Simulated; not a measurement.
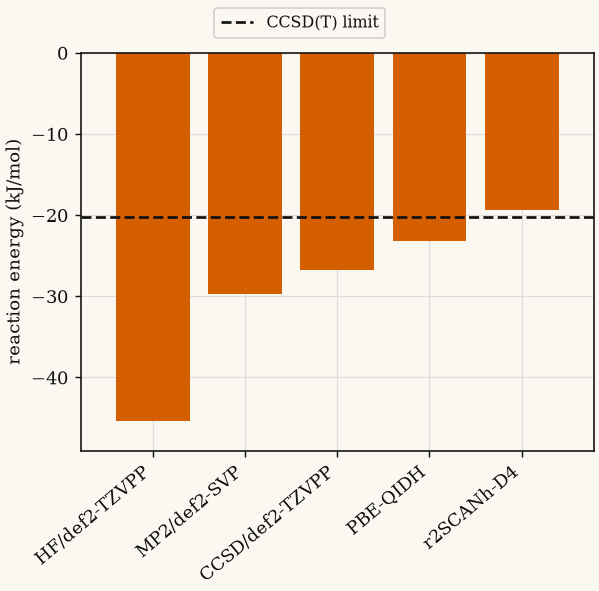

Electronic reaction energy of CH₅AlClN ([CH3][Al]([NH2])[Cl]) + H₂ ([H][H]) → AlNH₃Cl ([NH2][AlH][Cl]) + CH₄ (C) (SMILES in brackets) at several levels (functionals in def2-TZVPP unless a basis is named), isolated molecules at PBE0-D4 triple-zeta geometries, minima by their frequencies, no zero-point or thermal terms. The line is frozen-core CCSD(T) at the basis limit (MP2 extrapolated from triple and quadruple zeta, plus CCSD(T) less MP2 in a smaller set). PBE-QIDH holds a correlation term that converges slowly with the basis, so part of the distance to the limit is basis error. No dispersion term is added to PBE-QIDH. The distance of MP2/def2-SVP and CCSD/def2-TZVPP to the limit includes basis error.

**Which level comes closest to the line (CCSD(T) limit), and which misses most?**

Closest r2SCANh-D4 (−19.4 kJ/mol), against −20.2 kJ/mol; farthest HF/def2-TZVPP (−45.4 kJ/mol).

**What do zero-point energy and temperature add?**

Zero-point change 15.1 kJ/mol; at 298.15 K and 1 bar the CCSD(T) limit plus thermal terms gives an enthalpy of reaction of −9.2 and a free energy of −11.1 kJ/mol (harmonic PBE0-D4 modes, ideal gas).
